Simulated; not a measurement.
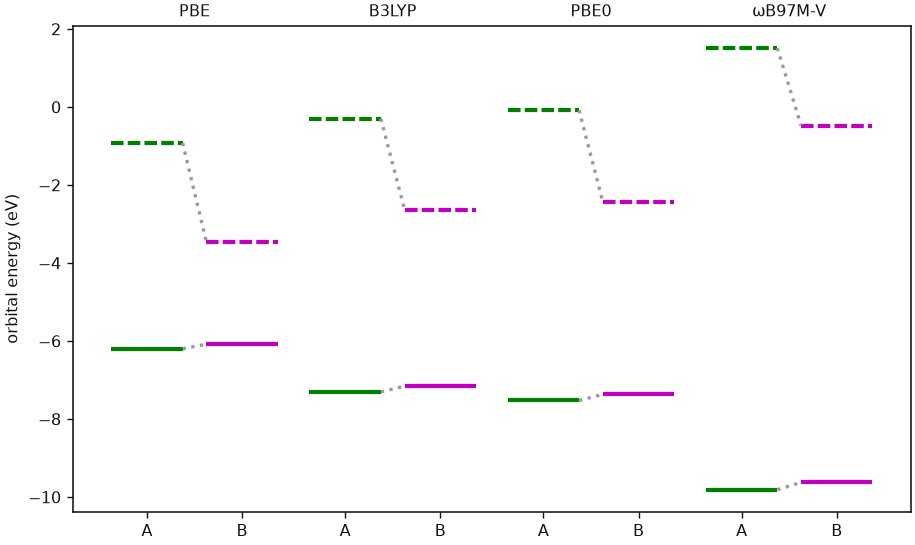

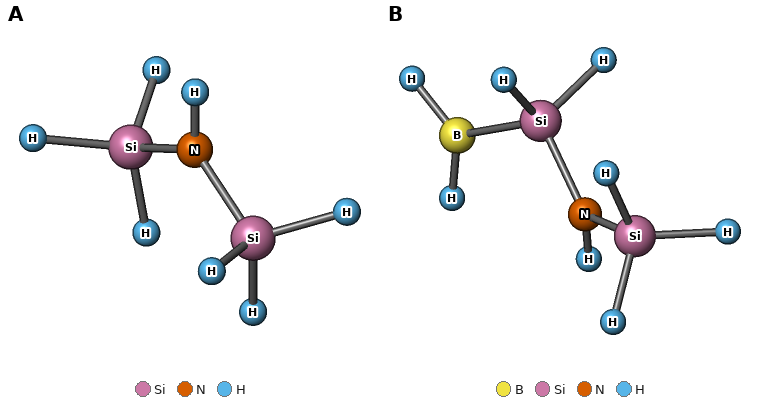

One change: A, Si₂NH₇ (SMILES [SiH3]N[SiH3]), becomes B, BSi₂NH₈ (SMILES B[SiH2]N[SiH3]). H on Si is replaced by BH₂. HOMO (solid) and LUMO (dashed) computed in def2-TZVPP at PBE0-D4/def2-TZVP geometries, both minima by their frequencies, gas phase. Empty levels above zero depend strongly on the basis.

> What does the change do to HOMO and LUMO?

PBE: the HOMO rises by 0.12 eV, the LUMO falls by 2.54 eV, and the separation goes from 5.28 to 2.62 eV. B3LYP: the HOMO rises by 0.15 eV, the LUMO falls by 2.34 eV, and the separation goes from 7.01 to 4.52 eV. PBE0: the HOMO rises by 0.16 eV, the LUMO falls by 2.36 eV, and the separation goes from 7.44 to 4.93 eV. ωB97M-V: the HOMO rises by 0.19 eV, the LUMO falls by 1.99 eV, and the separation goes from 11.32 to 9.15 eV.

> Do the functionals agree on the effect?

They agree on the direction for both levels; the HOMO shift lies between 0.12 and 0.19 eV and the LUMO shift between −2.54 and −1.99 eV, while the separations themselves differ by up to 6.5 eV between functionals.

Known limits of this run: one conformer of each flexible molecule.
